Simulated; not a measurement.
# Electronic density of states of amorphous Hg₃₃S₂₅Se₈

Amorphous Hg₃₃S₂₅Se₈. The cell has 66 atoms. It was melted and quenched with a classical force field, then relaxed with the functional used here. Calculated with the LDA functional (a plane-wave cutoff of 420 eV and the Γ point alone). The curves show what each element contributes.

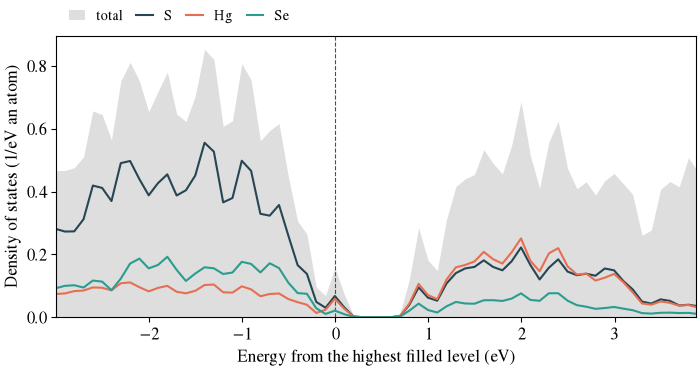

Filled and empty levels are 0.9 eV apart. Only the Γ point was run; other k-points may narrow this a little. The uppermost 1.5 eV of filled states are mostly S p (about 60 %), then Se p (25 %). The coloured curves come from projections on atomic orbitals, which miss part of the empty states. Gaps from LDA are as a rule too small. Spin–orbit coupling is left out. This cell is one sample of the disorder; single levels at the edges of the gap, and with them its width, differ from sample to sample.

Cost of the run (SCF and DOS, LDA, Hg33Se8S25, 66 atoms, k-mesh 1×1×1, cutoff 420 eV): 32 s of wall time on 8 threads of Arm Neoverse V1, shared host.
